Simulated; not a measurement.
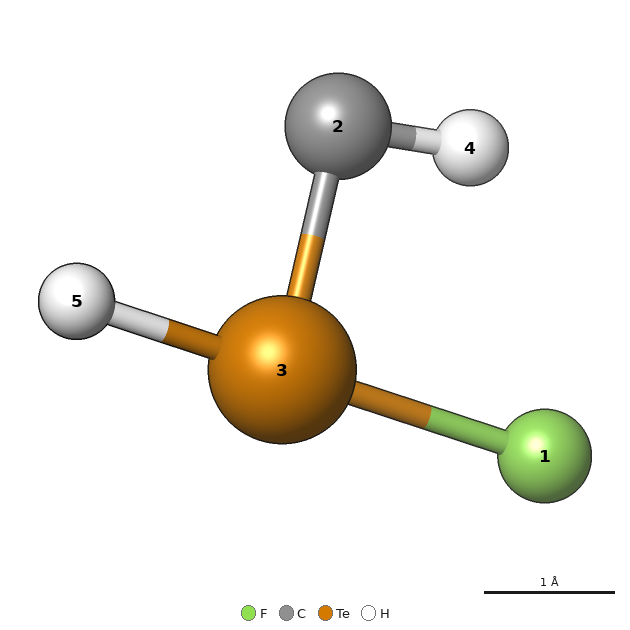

Atoms carry their numbers in the input. State: charge −1, singlet. The computed structure is the end point of a PBE0-D4/def2-TZVPD optimisation. No frequency run is at hand to confirm it as a minimum.

Which atoms are bonded, and how long are the bonds?

```json
{"bond": "F1–Te3", "length (Å)": "2.263"}
{"bond": "C2–Te3", "length (Å)": "1.992"}
{"bond": "C2–H4", "length (Å)": "1.110"}
{"bond": "Te3–H5", "length (Å)": "1.774"}
```

Timing: the PBE0-D4/def2-TZVPD run behind this (5 atoms in its input) needed 24 s on 2 threads of Arm Neoverse V1. The host was shared with other jobs. The program was a development build.
